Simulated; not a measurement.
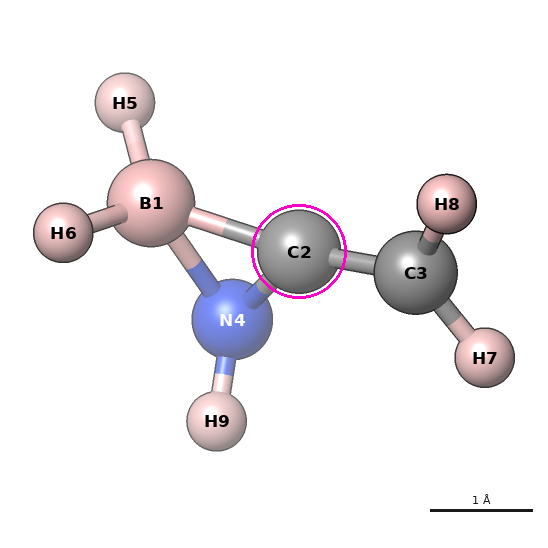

Orthographic view. Atoms fade into the background with distance from the viewer. State: charge −1, singlet. The geometry was computed by an optimisation with PBE-D4/def2-SVPD. No frequency run is at hand to confirm it as a minimum.

Which atoms are bonded to the circled atom?

Answer. The circled atom is C2; it is bonded to B1, C3, N4.

Which atom is nearest the viewer?

Answer. H8, 1.5 Å in front of the mean position.

Of B1 and H6, which is nearer the viewer?

Answer. H6; the bond to B1 points away from the viewer, so it looks shorter than its 1.24 Å.

Timing: the calculation behind this (9 atoms in its input) needed 55 s of wall time on 2 threads of Arm Neoverse V1. The host was shared, so the time is rough. The program was a development build.
